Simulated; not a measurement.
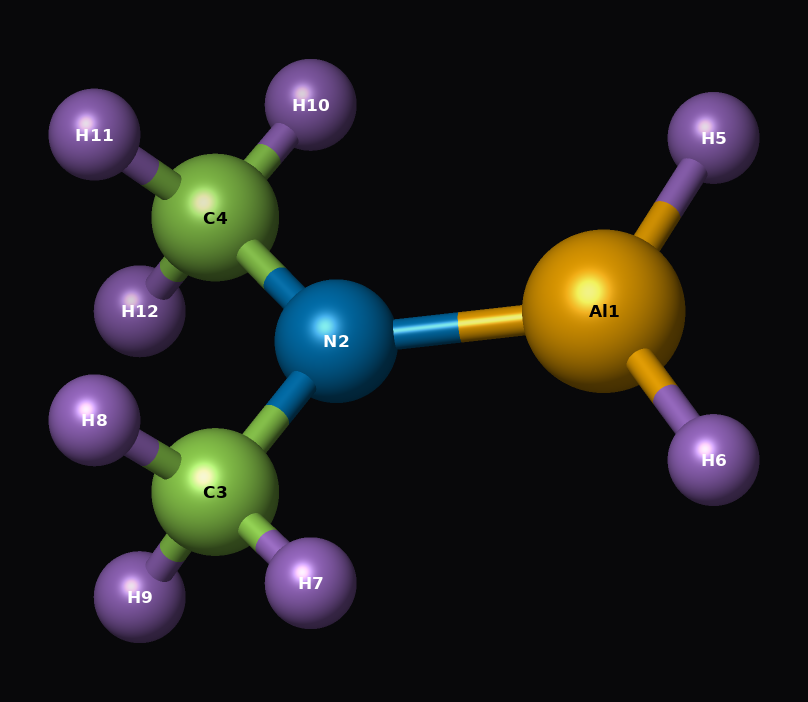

Atoms carry their numbers in the input. The geometry was computed by an optimisation with PBE0-D4/def2-TZVP.

How are the neighbours of atom 2 arranged?

N2 has 3 neighbours (Al1 at 1.77, C3 at 1.44, C4 at 1.44 Å); the arrangement is trigonal planar.

Describe the coordination of atom 3.

C3 has 4 neighbours (N2 at 1.44, H7 at 1.09, H8 at 1.10, H9 at 1.10 Å); the arrangement is tetrahedral.

How are the neighbours of atom 1 arranged?

Al1 has 3 neighbours (N2 at 1.77, H5 at 1.58, H6 at 1.58 Å); the arrangement is trigonal planar.

Timing: the PBE0-D4/def2-TZVP relaxation behind this (12 atoms in its input) took 14 s (wall time) on 4 threads of Arm Neoverse V1. The host was shared, so the time is rough. The program was a development build.
